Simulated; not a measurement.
# W-Ag-W stack of (100) layers: phonons along a line and the smearing

Aim: see how the phonons of W-Ag-W stack of (100) layers along the first symmetry line respond to the electronic smearing. The first relaxation steps of the session are not shown, so no cell shown is the starting entry, unless a step says so.

Method: DFT PBEsol, scalar-relativistic, plane waves, PAW; PAW set soft_1.

## 1. The cell after earlier relaxation steps

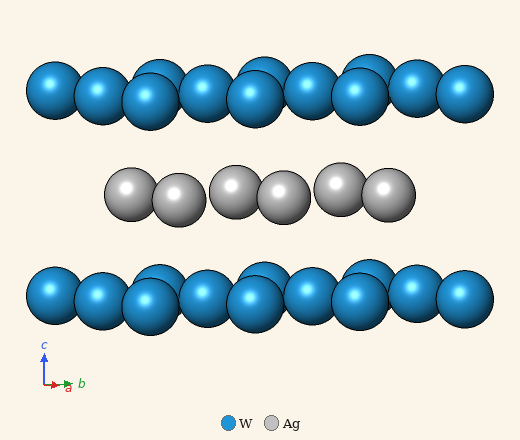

The cell as given, from the side, with the c axis up (tungsten blue, silver light grey). 2×3×1 cells are drawn. Some periodic images of atoms are drawn too.

The cell holds 3 atoms: 2 W and 1 Ag. Cell: a = 2.573 Å, b = 2.573 Å, c = 31.980 Å, α = 90.0°, β = 90.0°, γ = 90.0°. Vacuum lies along c.

## 2. Tight relaxation

Phonons are second derivatives about the minimum, so the remaining forces must be small: the thresholds are tightened. Earlier relaxation steps are not shown.

input.yaml reads:

```yaml
crystal:
  lattice:
    - [2.5728447991, 0.0, 0.0]
    - [0.0, 2.5728447991, 0.0]
    - [0.0, 0.0, 31.9799998756]
  atoms:
    - { symbol: W, position: [0.0, 0.0, 0.1641399607] }
    - { symbol: Ag, position: [0.5, 0.5, 0.2359287064] }
    - { symbol: W, position: [0.0, 0.0, 0.307717452] }
  periodic: [true, true, false]
kpoints:
  mp_grid: { grid: [12, 12, 1] }
hamiltonian:
  xc: pbesol
  pseudopotentials: { kind: paw, paw: { folder: soft_1 }, xc_functional: pbe }
scf:
  occupations: { method: methfessel_paxton, width: 0.2 }
output:
  forces: true
  stress: true
  eigenvalues: true
  write_density: true
  write_potential: true
  elf: true
  volumetric_format: npy
relax:
  adjacent_minimum: "off"
  f_tol: 0.001
  max_steps: 60
  cell: { stress_2d_tol: 0.002 }
```

Launch:

```
dft run input.yaml --threads 4 --pin off --max-ram 12288MiB --backend cpu --events-out ev --progress --plain --runs-dir out
```

Numbers of over 12 decimals in the logs are rounded to 6 here.

The log of the run:

```text
[the first part of the log is left out]
  E_paw        = -20788.868694  (= ΣΔE_a)
  E_vpaw       = -826.074030  (= ΣTr[D̂ρ^β])
  E_aug_tail   = 0.000682  (compensation charges beyond the density's cutoff)
  E_ewald      = 87542.351992
  E_core_change = 0.766456  (= ΣΔE_core)
  E_smearing   = 0.002514  (= −TS)
  E_closure    = -0.000000  (closes the sum)
  Σ components = -28032.604466   (vs F -28032.604466, Δ=0.00e0)
--- Forces (eV/Å), atoms counted from 1 ---
  atom   1  W     -0.00000000     0.00000000    -0.00006725
  atom   2  Ag    -0.00000000     0.00000000     0.00000000
  atom   3  W     -0.00000000     0.00000000     0.00006725
  max |Σ_I F_I| component: 1.36e-20 eV/Å
--- 2D stress c σ (N/m, compression-positive) ---
       -0.001020       0.000000       0.000000
        0.000000      -0.001020       0.000000
        0.000000       0.000000       0.000000
  P = ½ c Tr σ = -0.0010 N/m
--- Band table (eV; the first three rows and the last of 28) ---
  k-point 0: bands = ["-98.1792", "-79.5362", "-79.5362", "-61.6497", "-61.4998", "-61.4998", "-43.8587", "-43.8536", "-42.9374", "-42.9374", "-42.9372", "-42.9372", "-14.1239", "-12.8568", "-12.7532", "-12.6525", "-9.7347", "-9.7347", "-9.6961", "-9.6132", "-9.4744", "-8.8114", "-7.7177", "-6.3188", "-5.4776", "-2.5857", "-2.5857", "-2.2795", "-2.2795"]
  k-point 1: bands = ["-98.1772", "-79.5275", "-79.5274", "-61.6475", "-61.5219", "-61.4980", "-43.8461", "-43.8415", "-43.0530", "-43.0530", "-42.9278", "-42.9276", "-13.9102", "-12.7739", "-12.5651", "-12.4193", "-9.9817", "-9.7175", "-9.5088", "-9.4355", "-9.2509", "-8.9168", "-7.4640", "-6.3421", "-5.7288", "-2.8112", "-2.5268", "-2.2482", "-2.2067"]
  k-point 2: bands = ["-98.1716", "-79.5035", "-79.5035", "-61.6416", "-61.5820", "-61.4931", "-43.8116", "-43.8080", "-43.3613", "-43.3610", "-42.9013", "-42.9012", "-13.3698", "-12.5607", "-12.0151", "-11.9734", "-10.2507", "-9.6709", "-9.4432", "-9.1941", "-8.7818", "-8.3472", "-6.9197", "-6.4378", "-6.3427", "-3.1704", "-2.3684", "-2.1619", "-1.8160"]
  k-point 27: bands = ["-98.1187", "-79.2763", "-79.2763", "-61.7890", "-61.7890", "-61.5860", "-44.3024", "-44.3024", "-44.3017", "-44.3017", "-43.4940", "-43.4927", "-13.0653", "-11.8979", "-11.8979", "-11.7017", "-10.8779", "-8.7587", "-7.7257", "-7.6073", "-7.6073", "-6.3011", "-6.3011", "-3.9824", "-3.4215", "-0.3111", "-0.3111", "2.9439", "2.9442"]
--- Relaxed structure (5 steps of the walk, 4 accepted, 1 SCFs on fresh bases) ---
  F+E_penalty+E_count = -28032.60446556 eV   max|allowed force component| = 6.725e-5 eV/Å   (the final SCF, on the basis selected at the relaxed cell)
  cell:  # Å, volume = 216.9967 Å³
    - [2.564957, 0, 0.0]
    - [0, 2.564957, 0.0]
    - [0.0, 0.0, 32.983216]
  atoms:
    - { symbol: W, position: [0, 0, 0.158550] }
    - { symbol: Ag, position: [0.5, 0.5, 0.228753] }
    - { symbol: W, position: [0, 0, 0.298956] }
```

Run time: 22 s. Hardware: 4 threads of Arm Neoverse V1, shared host; peak memory 0.61 GiB.

Relaxation path:

| step | energy less that of the first step (eV) | largest force component (eV/Å) | volume (Å³) |
| --- | --- | --- | --- |
| 1 | 0.0000 | 0.0768 | 218.33 |
| 2 | 0.0018 | 0.1544 | 216.53 |
| 3 | -0.0029 | 0.0049 | 216.78 |
| 4 | -0.0029 | 0.0025 | 217.02 |
| 5 | -0.0029 | 0.0000 | 217.00 |
| 6 | -0.0028 | 0.0001 | 217.00 |

The log counts 1 steps on a newly chosen plane-wave basis, not all of them marked here; energy and pressure can jump at such steps. Relaxation step 2 was tried and not accepted.

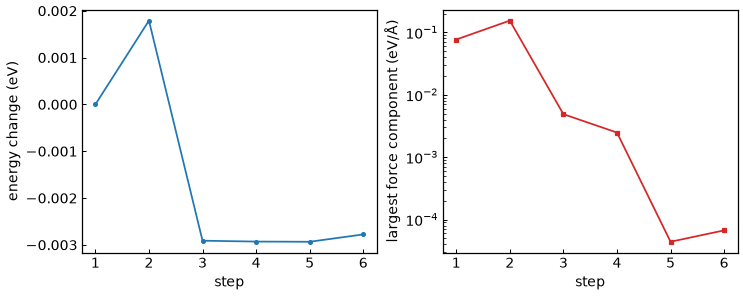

Energy and largest force along the relaxation.

| cell as run | before | after | change |
| --- | --- | --- | --- |
| a (Å) | 2.573 | 2.565 | -0.3 % |
| b (Å) | 2.573 | 2.565 | -0.3 % |

The atoms that moved most (Å, along periodic axes as changes of fractional coordinates times the final cell, across vacuum about the mean position):

| atom | dx | dy | dz | length |
| --- | --- | --- | --- | --- |
| W1 | 0.000 | 0.000 | -0.020 | 0.020 |
| W3 | 0.000 | 0.000 | 0.020 | 0.020 |

Final coordinates:

```cif
data_structure
_symmetry_space_group_name_H-M 'P 1'
_symmetry_Int_Tables_number 1
_cell_length_a 2.5650
_cell_length_b 2.5650
_cell_length_c 32.9832
_cell_angle_alpha 90.000
_cell_angle_beta 90.000
_cell_angle_gamma 90.000
_cell_volume 217.00
loop_
_atom_site_label
_atom_site_type_symbol
_atom_site_fract_x
_atom_site_fract_y
_atom_site_fract_z
_atom_site_occupancy
W1 W 0.00000 0.00000 0.15855 1
Ag2 Ag 0.50000 0.50000 0.22875 1
W3 W 0.00000 0.00000 0.29896 1
```

This step gave:

| Property | Result |
| --- | --- |
| metallic on mesh | yes |
| gap on the k-mesh | 0 eV |

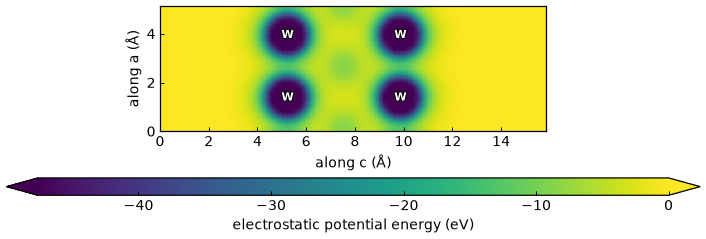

Electrostatic potential energy in the ca plane at fractional y = 0.000, with atoms of W within 0.2 Å of it. With pseudopotentials it is smooth inside the atoms' cores, unlike the true potential. The map starts off the cell's origin, so that atoms lie inside it. The far vacuum is left out of the map.

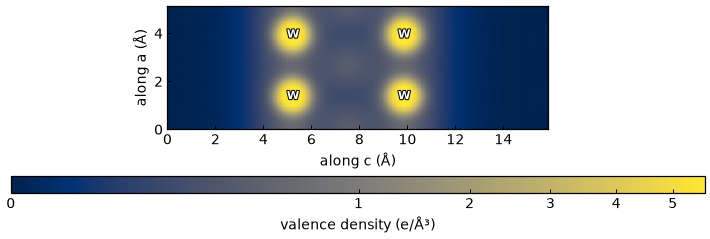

Valence density in the ca plane at fractional y = 0.000, with atoms of W within 0.2 Å of it. It is the smooth field of the valence electrons, not physical close to the nuclei. The map starts off the cell's origin, so that atoms lie inside it. The colour scale is stretched toward low values. The far vacuum is left out of the map.

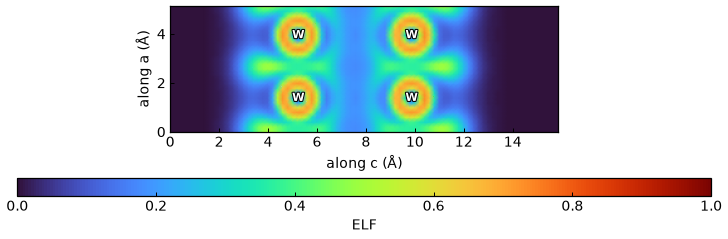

ELF in the ca plane at fractional y = 0.000, with atoms of W within 0.2 Å of it. It is the smooth field of the valence electrons, not physical close to the nuclei. The map starts off the cell's origin, so that atoms lie inside it. The far vacuum is left out of the map.

The relaxation ends with a largest force component of 6.7e-5 eV/Å.

## 3. Phonons along a line: Fermi–Dirac smearing of 0.1 eV

The smearing blurs the Fermi surface that screens the phonons; a Fermi–Dirac width is an electronic temperature.

input.yaml reads:

```yaml
crystal:
  lattice:
    - [2.5649567768, 0.0, 0.0]
    - [0.0, 2.5649567768, 0.0]
    - [0.0, 0.0, 32.9832163078]
  atoms:
    - { symbol: W, position: [0.0, 0.0, 0.1585495987] }
    - { symbol: Ag, position: [0.5, 0.5, 0.2287527065] }
    - { symbol: W, position: [0.0, 0.0, 0.2989558144] }
  periodic: [true, true, false]
kpoints:
  mp_grid: { grid: [16, 16, 1] }
hamiltonian:
  xc: pbesol
  pseudopotentials: { kind: paw, paw: { folder: soft_1 }, xc_functional: pbe }
scf:
  occupations: { method: fermi_dirac, width: 0.1 }
output:
  eigenvalues: true
phonons:
  method: dfpt
  qpoints:
    - [0, 0, 0]
    - [0.0, 0.0625, 0.0]
    - [0.0, 0.1875, 0.0]
    - [0.0, 0.3125, 0.0]
    - [0.0, 0.4375, 0.0]
```

The log of the run:

```text
Warning: crystal.symmetry: narrowed to the stabiliser of the run's FFT grids — unitary ops 16 → 8. A phonons.method: dfpt run fills in the rows of the dynamical matrix that it does not solve by its symmetry operations, which is exact only for operations that map its FFT grids onto themselves: filled in by any other, the frequencies could depend on the order in which like atoms are typed, or, by more than the grids' own error, on where the crystal sits among the grids' points. Excluded: 8 operations. The run can therefore solve more perturbations, solve them on more k-points, or both, and cost more. [rest of the remark cut]
[...]
Crystal: 3 atoms, lattice volume = 216.997 Å³
Basis set: ecut = 420 eV, 4291 PW (Γ), exchange–correlation on 36×36×450 points (8 copies of the dense FFT grid, shifted against one another)
Bands: 29, of which v1, the nominal top of the filled ones, is band 24 counted from 1 (23 counted from 0)
Symmetry: 16 space group operations
k-points: 45 of 256 (irreducible under 8 space group operations)
[...]
SCF iter   1: F=—  HF=-28034.849246 eV  |F-HF|=—  |Δ(HF+E_count)|=         —  Δρ=6.25e-2  dr2=1.52e1  ethr=3.10e-3  ⟨swp⟩=14.3  Hψ=10276  notcnv=0
[...]
SCF iter  12: F=-28032.653722 eV  HF=-28032.653722 eV  |F-HF|=9.09e-11  |Δ(HF+E_count)|=  2.44e-10  Δρ=3.09e-8  dr2=1.53e-12  ethr=1.00e-12  ⟨swp⟩=15.9  Hψ=10831  notcnv=0
SCF 1 converged in 12 iterations: F = -28032.653722 eV  dr2 = 1.53e-12
[...]
NSCF: frozen V_eff on 45 k-points
[...]
DFPT response loops at q = (0, 0, 0) (fractional): preconditioner auto → none (partly filled bands, converged f_vac=0.724); β = 0.50; Broyden in place of MSR1
[...]
SCF converged after 12 iterations
Free energy (F): -28032.653722 eV
[...]
Internal energy: -28032.587266 eV  (E = F + TS)
E sigma→0 (E₀):  -28032.620494 eV
Entropy (-TS):   -0.066457 eV (-22.152 meV/atom)
Fermi energy:    -5.601596 eV
[...]
--- Band table (eV; the first three rows and the last of 45) ---
  k-point 0: bands = [... 20 lower, -9.4262, -8.7512, -7.6755, -6.2943, -5.4519, -2.5419, -2.5419, -2.2353, ... 1 higher]
  k-point 1: bands = [... 20 lower, -9.3229, -8.8115, -7.5266, -6.3057, -5.5926, -2.6783, -2.5083, -2.2176, ... 1 higher]
  k-point 2: bands = [... 20 lower, -8.9791, -8.8250, -7.1558, -6.3522, -5.9931, -2.9671, -2.4135, -2.1666, ... 1 higher]
  k-point 44: bands = [... 20 lower, -7.5643, -6.2575, -6.2575, -3.9417, -3.3801, -0.2667, -0.2667, 2.9973, ... 1 higher]
--- Phonons (Γ-DFPT): 6 representative perturbations + reference (Σ response iterations 27) ---
  ASR residual: 1.010e-3 → 0.000e0 eV/Å²; symmetrization residual: 1.349e-5 eV/Å²
  The last average, over the group as it would stand without the narrowing to the FFT grids, took up to 6.242e-6 eV/Å² of the zone centre's force constants
  ASR residual per site (eV/Å²): 9.85e-4 1.29e-4 1.01e-3
  Γ frequencies (cm⁻¹): 0.00 0.00 0.00 48.59 48.59 90.26 94.09 94.09 170.68
  non-analytic LO–TO correction: not included (Born effective charges unavailable; polar crystals: no LO–TO splitting at Γ)
--- Phonons (arbitrary-q DFPT): 5 explicit q-points ---
  q = [0, 0, 0] (of the zone-centre solve; hermiticity 3.02e-6, symmetrization 2.04e-12, taken by the last average 6.99e-7): -0.00 -0.00 0.00 48.59 48.59 90.26 94.09 94.09 170.68
  q = [0, 0.0625, 0] (9 solved perturbations on 144 of 256 k-point pairs; hermiticity 2.41e-6, symmetrization 1.92e-9, taken by the last average 1.31e-6): -13.85 10.01 45.79 45.83 65.55 88.44 93.08 109.64 169.52
[...]
sum rule: each row above includes the acoustic sum rule's correction from the zone centre's row sums; it moved no ω² by more than (1.22 cm⁻¹)²
```

It took 16 min on 4 threads; peak memory 2.1 GiB.

Each wavevector solved by linear response. The frequency by |q| along the line; 7 of 9 lines:

| \|q\| along the line (Å⁻¹) | mode 1 (cm⁻¹) | mode 2 (cm⁻¹) | mode 3 (cm⁻¹) | mode 4 (cm⁻¹) | mode 5 (cm⁻¹) | mode 6 (cm⁻¹) | mode 7 (cm⁻¹) |
| --- | --- | --- | --- | --- | --- | --- | --- |
| 0.000 | 0 | 0 | 0 | 48.6 | 48.6 | 90.3 | 94.1 |
| 0.153 | -13.8 | 10.0 | 45.8 | 45.8 | 65.5 | 88.4 | 93.1 |
| 0.459 | -37.6 | 18.1 | 42.0 | 83.7 | 85.5 | 119 | 125 |
| 0.765 | -39.0 | -14.8 | 68.3 | 73.4 | 90.0 | 133 | 166 |
| 1.072 | -77.8 | -77.7 | 48.9 | 102 | 102 | 119 | 171 |

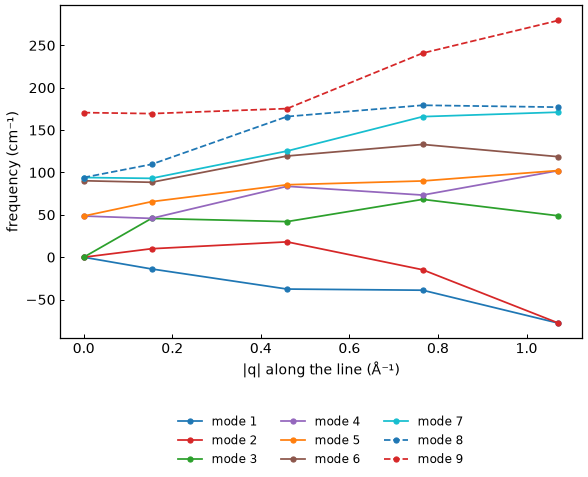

Frequency, plotted against |q| along the line.

## 4. Wavevectors along a line: Fermi–Dirac smearing of 0.25 eV

The smearing blurs the Fermi surface that screens the phonons; a Fermi–Dirac width is an electronic temperature.

Changes to input.yaml since step 3:

```diff
@@ -16,3 +16,3 @@
 scf:
-  occupations: { method: fermi_dirac, width: 0.1 }
+  occupations: { method: fermi_dirac, width: 0.25 }
 output:
```

Wider smearing eases the sum over k-points of a metal but moves the result away from its zero-temperature value.

The log of the run:

```text
[...]
band count auto-derived: 33 (N_el = 47.0; filled up to band 24; 29 by the electrons, moments and atoms)
[...]
Crystal: 3 atoms, lattice volume = 216.997 Å³
Basis set: ecut = 420 eV, 4291 PW (Γ), exchange–correlation on 36×36×450 points (8 copies of the dense FFT grid, shifted against one another)
Bands: 33, of which v1, the nominal top of the filled ones, is band 24 counted from 1 (23 counted from 0)
Symmetry: 16 space group operations
k-points: 45 of 256 (irreducible under 8 space group operations)
[...]
SCF iter   1: F=—  HF=-28035.116084 eV  |F-HF|=—  |Δ(HF+E_count)|=         —  Δρ=6.25e-2  dr2=1.54e1  ethr=3.10e-3  ⟨swp⟩=15.0  Hψ=11956  notcnv=0
[...]
SCF iter  12: F=-28032.850462 eV  HF=-28032.850462 eV  |F-HF|=9.46e-11  |Δ(HF+E_count)|=   1.37e-9  Δρ=4.16e-8  dr2=9.03e-12  ethr=1.00e-12  ⟨swp⟩=19.4  Hψ=12845  notcnv=0
SCF 1 converged in 12 iterations: F = -28032.850462 eV  dr2 = 9.03e-12
[...]
SCF converged after 12 iterations
Free energy (F): -28032.850462 eV
[...]
Internal energy: -28032.351037 eV  (E = F + TS)
E sigma→0 (E₀):  -28032.600749 eV
Entropy (-TS):   -0.499424 eV (-166.475 meV/atom)
Fermi energy:    -5.521233 eV
[...]
--- Band table (eV; the first three rows and the last of 45) ---
  k-point 0: bands = [... 20 lower, -9.3673, -8.7163, -7.6111, -6.2418, -5.4042, -2.4660, -2.4660, -2.1593, ... 5 higher]
  k-point 1: bands = [... 20 lower, -9.2552, -8.7765, -7.4630, -6.2521, -5.5422, -2.6045, -2.4325, -2.1415, ... 5 higher]
  k-point 2: bands = [... 20 lower, -8.9440, -8.7490, -7.0925, -6.2955, -5.9371, -2.8982, -2.3375, -2.0904, ... 5 higher]
  k-point 44: bands = [... 20 lower, -7.4953, -6.1887, -6.1887, -3.8747, -3.3139, -0.2133, -0.2133, 3.0857, ... 5 higher]
  ° read free of the cell's end (the report's vacuum.weakly_bound_levels)
[...]
ASR residual: 2.150e-3 → 0.000e0 eV/Å²; symmetrization residual: 1.172e-5 eV/Å²
[...]
ASR residual per site (eV/Å²): 2.15e-3 1.18e-4 2.15e-3
  Γ frequencies (cm⁻¹): 0.00 0.00 0.00 47.86 47.86 89.41 94.03 94.03 170.49
[...]
--- Phonons (arbitrary-q DFPT): 5 explicit q-points ---
[...]
```

Run time: 19 min. Hardware: 4 threads; peak memory 2.2 GiB.

Each wavevector solved by linear response. The frequency by |q| along the line; 7 of 9 lines:

| \|q\| along the line (Å⁻¹) | mode 1 (cm⁻¹) | mode 2 (cm⁻¹) | mode 3 (cm⁻¹) | mode 4 (cm⁻¹) | mode 5 (cm⁻¹) | mode 6 (cm⁻¹) | mode 7 (cm⁻¹) |
| --- | --- | --- | --- | --- | --- | --- | --- |
| 0.000 | 0 | 0 | 0 | 47.9 | 47.9 | 89.4 | 94.0 |
| 0.153 | -14.8 | 9.35 | 44.7 | 45.2 | 64.7 | 87.7 | 92.7 |
| 0.459 | -41.5 | -10.1 | 40.2 | 82.4 | 84.2 | 119 | 124 |
| 0.765 | -57.9 | -50.2 | 65.3 | 69.4 | 86.9 | 133 | 167 |
| 1.072 | -75.5 | -75.2 | 48.5 | 88.9 | 93.2 | 118 | 170 |

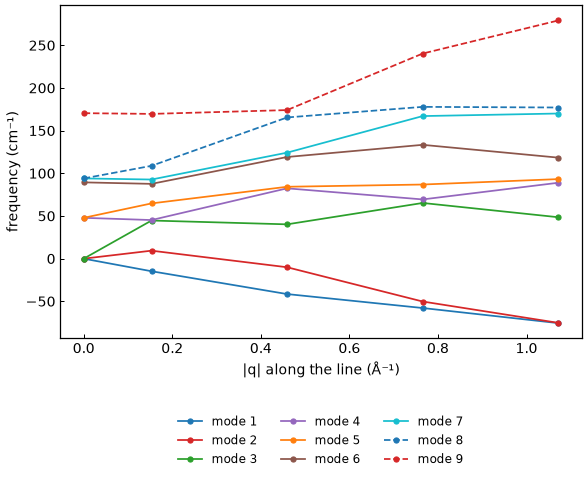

Frequency against |q| along the line.

Against step 3 (now smearing width 0.25 eV), the free energy moves by -65.6 meV an atom.

(Continued in part 2 of 2.)

[Logs are printed without paths, hosts, clocks, repeated set-up lines and the standing remarks that a program may print on its own settings, such as how far it seeks lower states.]

[Hosts, paths, dates, database ids (printed as entryN), source tags and the programs' standing remarks are cut or masked in the printed files.]
